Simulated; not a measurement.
# States layer by layer in CO/Re(0001)

The density of states of CO/Re(0001), projected onto the atoms of each layer (PBE, 6 × 6 k-points in the plane). Symbols along the top name the layers, the dashed line is the Fermi level. The brightest or darkest 1 % of values share one colour.

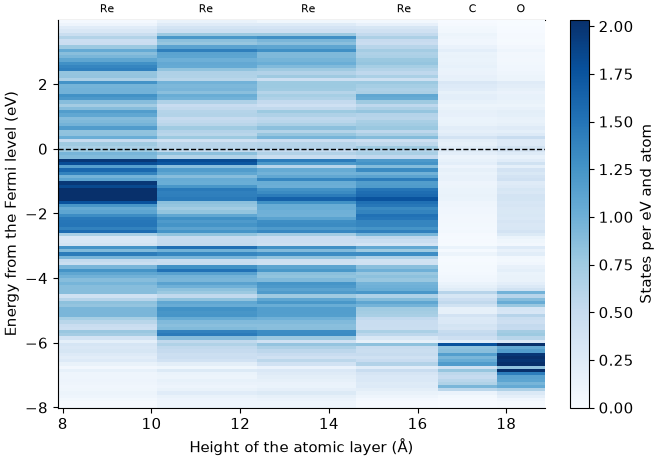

The filled O states in this window gather around −6.6 eV: 49 % of them lie within 0.75 eV of it. Within 1 eV of the Fermi level the Re layer at 9.0 Å has the most states, 1.06 per eV and atom, and the C layer at 17.2 Å the fewest, 0.19. There is one CO to 13.2 Å² of surface. CO sits on the upper face alone, in hcp hollows; whether it would rather sit elsewhere isn't told here. The lower face is bare. Spin–orbit coupling is left out.

Unless a measurement is named, the values are calculated.

Measured cost: 11 min on 4 threads of Arm Neoverse V1, shared host (relaxation of atoms and DOS, PBE, Re8CO, 20 atoms, k-mesh 6×6×1, cutoff 420 eV).
